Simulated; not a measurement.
## Electronic structure of AlF$_{2}$H$_{4}$N in real space

Input file:

```
crystal:
  periodic: [false, false, false]
  atoms:
    - { symbol: Al, position_ang: [-0.581678, -1.321524, 0.269358] }
    - { symbol: "N", position_ang: [0.568649, 1.626602, -0.270833] }
    - { symbol: F, position_ang: [-0.636908, -2.036548, -1.239969] }
    - { symbol: F, position_ang: [0.448383, -1.983939, 1.405934] }
    - { symbol: H, position_ang: [-0.321298, 1.283588, 0.10646] }
    - { symbol: H, position_ang: [-1.512733, -0.145252, 0.62767] }
    - { symbol: H, position_ang: [0.69761, 1.270947, -1.220335] }
    - { symbol: H, position_ang: [1.337975, 1.306226, 0.321815] }
magnetization:
  spin_polarized: true
basis:
  gaussian: { orbitals: "6-31G*" }
hamiltonian:
  xc: revpbe
relax:
  f_tol: 0.03
  max_steps: 50
output:
  orbitals: {}
```

Run with:

```sh
dft run input.yaml --threads 2 --pin off --max-ram 3072MiB --backend cpu --events-out ev --progress --plain --runs-dir out
```

The fields are those of the run's last geometry, not of the input's.

These are results of UKS revPBE/6-31G* in the program, not measurements.

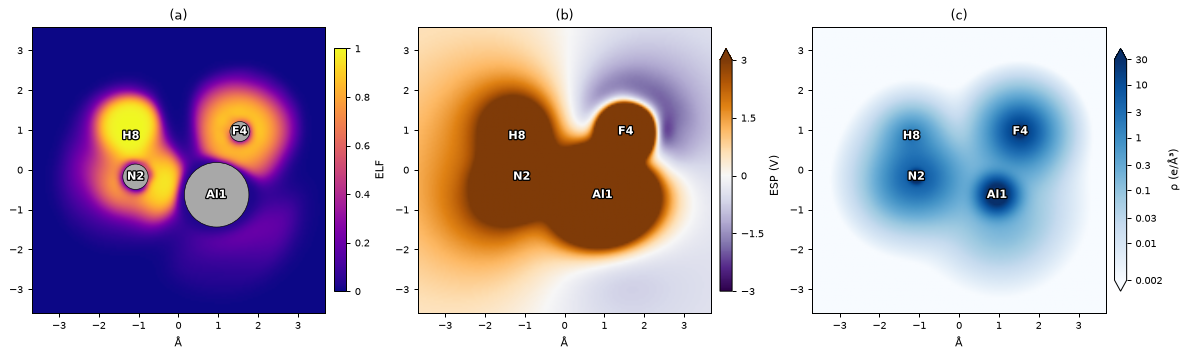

Figure 1. (a) electron localisation function; (b) molecular electrostatic potential; (c) total electron density on the plane of atoms Al1, N2 and H8. Grey discs cover the atomic cores in the ELF map.

Read the bonding off the picture.

The section cuts through Al, N, F and H sites. Al–F (1.69 Å): the density is about 0.77 e/Å³ at the midpoint; the ELF peaks at about 0.85 in the valence shell of F, 0.5 Å from its nucleus, and is about 0.30 at the midpoint. Al–N (2.09 Å): ρ at the midpoint is about 0.44 e/Å³; the ELF peaks at about 0.95 in the valence shell of N, 0.8 Å from its nucleus, and is about 0.75 at the midpoint. N–H (1.03 Å): ρ at the midpoint is about 2.8 e/Å³; the ELF climbs to about 1 towards the hydrogen, as it does in any bond to H (a covalent bond by its length). The ELF also peaks beside F4, away from the bonds: lone-pair regions. In this plane, outside the dense part of the molecule, the potential is most negative (−2.2 V) near F4.

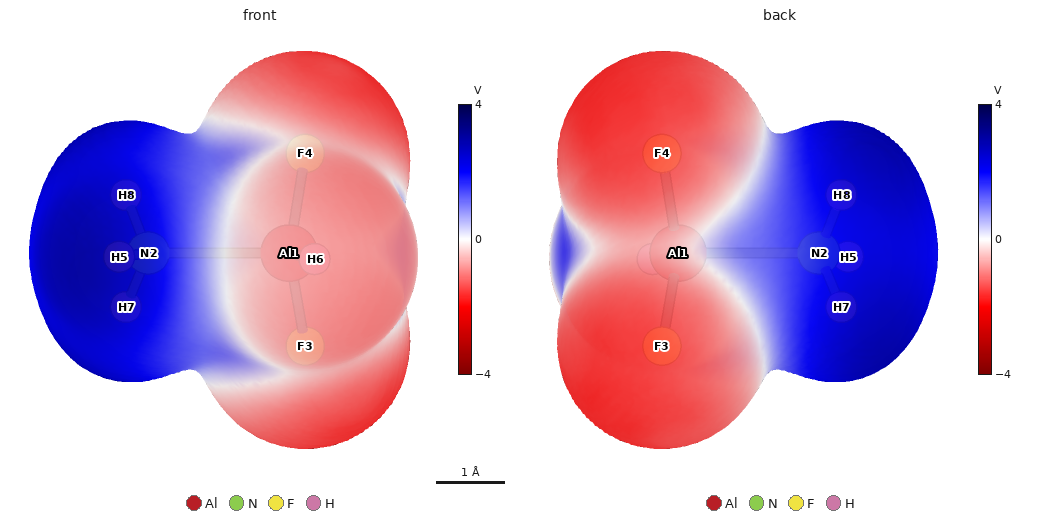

Figure 2. The molecular electrostatic potential painted on the density surface at 0.002 e/bohr³, seen from the front and from behind; red is negative and blue positive.

Which sites attract a positive test charge, and which a negative one?

A positive charge is drawn to the negative regions and a negative charge to the positive ones. The most negative region (about −1.7 V) lies over F3 and F4, the most positive (about +3.0 V) over H5.

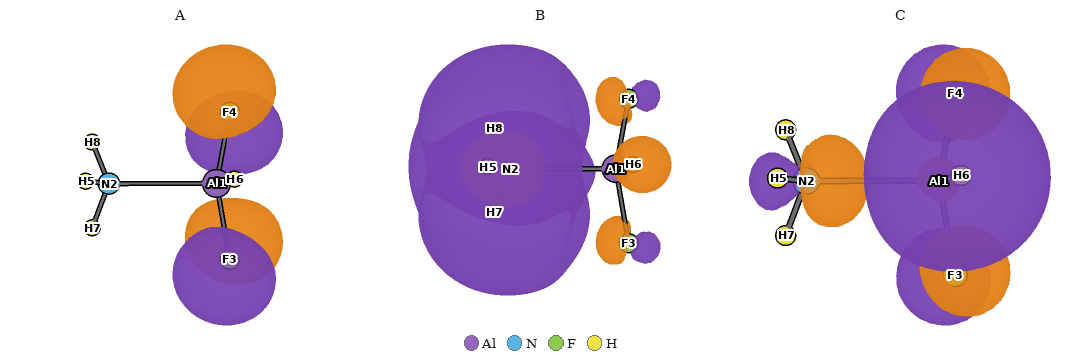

Figure 3. Three frontier orbitals at ±0.08 Å⁻³ᐟ² (orange and purple are the two phases), in no order.

Order the three orbitals by energy and name them.

A is the HOMO−1 (−7.48 eV). Its weight (Hirshfeld) is mainly on F3 (about 45 %) and F4 (about 45 %); largely a combination of lone pairs on F3 and F4. C is the HOMO (−6.71 eV). It lies mainly on H6 (about 45 %), Al1 (about 25 %), F3 (about 15 %) and F4 (about 15 %). B is the LUMO (−0.40 eV). It lies mainly on N2 (about 25 %), H5 (about 20 %), H7 (about 15 %) and H8 (about 15 %).

What is the HOMO–LUMO gap?

6.31 eV between the orbital energies.

The revPBE/6-31G* relaxation behind this (8 atoms in its input) took 14 s of wall time on 2 threads of Intel Xeon 6975P-C (Granite Rapids), with a peak memory of 0.18 GiB. The host was shared, so the time is rough. The program was a development build.
